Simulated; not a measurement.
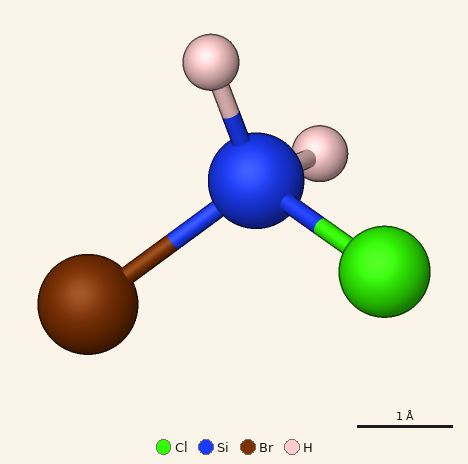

This is the input geometry for a relaxation of SiH2BrCl. The picture is a ball-and-stick view, seen at a tilt.

The start comes from PBE-D4/def2-SVP.

Computed with RKS PBE0-D4/def2-TZVP.

Input
```yaml
crystal:
  periodic: [false, false, false]
  atoms:
    - {symbol: Cl, position_ang: [-0.919359, -0.553629, 1.693125]}
    - {symbol: Si, position_ang: [0.151268, -0.085550, -0.017036]}
    - {symbol: Br, position_ang: [-0.999293, 1.327734, -1.304843]}
    - {symbol: H, position_ang: [0.386904, -1.342820, -0.795573]}
    - {symbol: H, position_ang: [1.430381, 0.580565, 0.383027]}
basis:
  gaussian: {orbitals: def2-TZVP}
hamiltonian: {xc: pbe0, dispersion: d4}
relax: {f_tol: 0.005, max_steps: 150}
```

Question: Where does the relaxation end?

Answer: Cl1 moves most after the best rigid fit: 0.033 Å. Largest moves by element: Cl 0.033 Å, Br 0.026 Å, H 0.021 Å, Si 0.002 Å. Among the contacts that change: Cl1–Si2 2.071 → 2.041 Å, Si2–Br3 2.232 → 2.206 Å, Si2–H4 1.497 → 1.476 Å. The energy falls by 2.24 kJ/mol in 3 geometry steps. Largest force component: 0.49 eV/Å at the start, 0.0025 eV/Å at the end.

Final geometry:

```xyz
5

Cl   -0.9042   -0.5448    1.6657
Si    0.1527   -0.0857   -0.0188
Br   -0.9895    1.3117   -1.2874
H     0.3798   -1.3277   -0.7829
H     1.4111    0.5729    0.3821
```

The PBE0-D4/def2-TZVP relaxation behind this (5 atoms in its input) took 13 s on 2 threads (processor not recorded). The program was a development build.
